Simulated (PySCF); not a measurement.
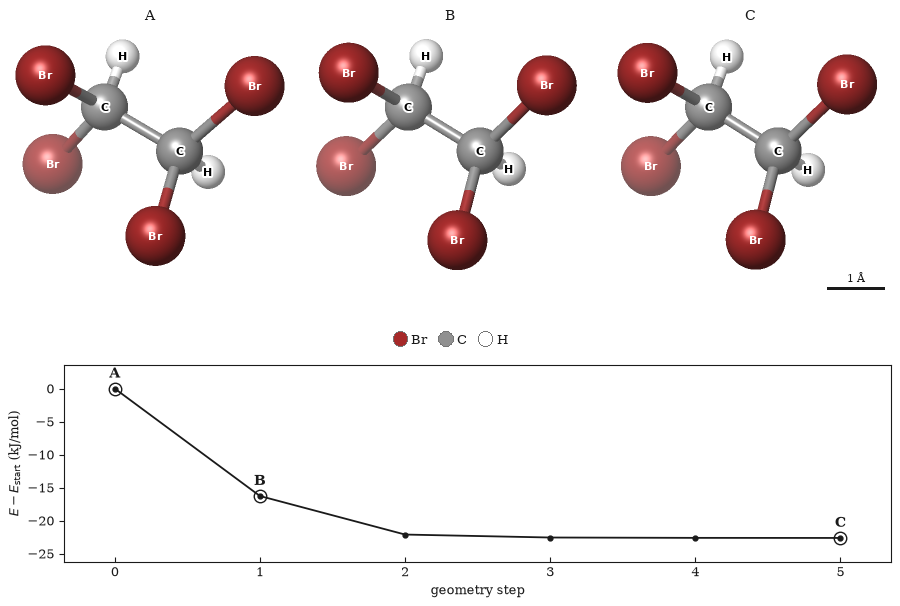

Frames of a relaxation of C$_{2}$H$_{2}$Br$_{4}$, marked on the history of the run. Style: ball-and-stick. Shown at a tilt.

The start comes from MMFF94s. Its atoms were then displaced at random by about 0.03 Å.

All numbers below come from PySCF 2.14.0, density-fitted response routines, PBE0-D3(BJ)/def2-SVP geometry optimisation, gas phase. 

**Describe the path.**

After 5 geometry steps the energy has fallen by 22.6 kJ/mol. The atom that moves furthest after the best rigid fit is a Br atom (0.14 Å). Largest moves by element: Br 0.14 Å, C 0.08 Å, H 0.07 Å. Some distances before and after: Br–Br 3.718 → 3.549 Å, C–C 1.624 → 1.519 Å, Br–Br 3.452 → 3.527 Å, Br–C 1.881 → 1.936 Å. Bond angles that change, for instance: Br–C–C 114.2° → 109.9°, C–C–Br 109.8° → 113.7°, Br–C–Br 115.8° → 111.9°. Cost: 2.9 min on 1 thread of Intel(R) Xeon(R) Platinum 8175M CPU @ 2.50GHz, with other jobs on the host. From step 0 to 1: a Br atom moves most (0.15 Å), energy −16.3 kJ/mol. From step 1 to 5: a Br atom moves most (0.08 Å), energy −6.35 kJ/mol.

| step | E − E(0), kJ/mol |
| --- | --- |
| 0 | 0.00 |
| 1 | -16.27 |
| 2 | -22.10 |
| 3 | -22.55 |
| 4 | -22.60 |
| 5 | -22.62 |
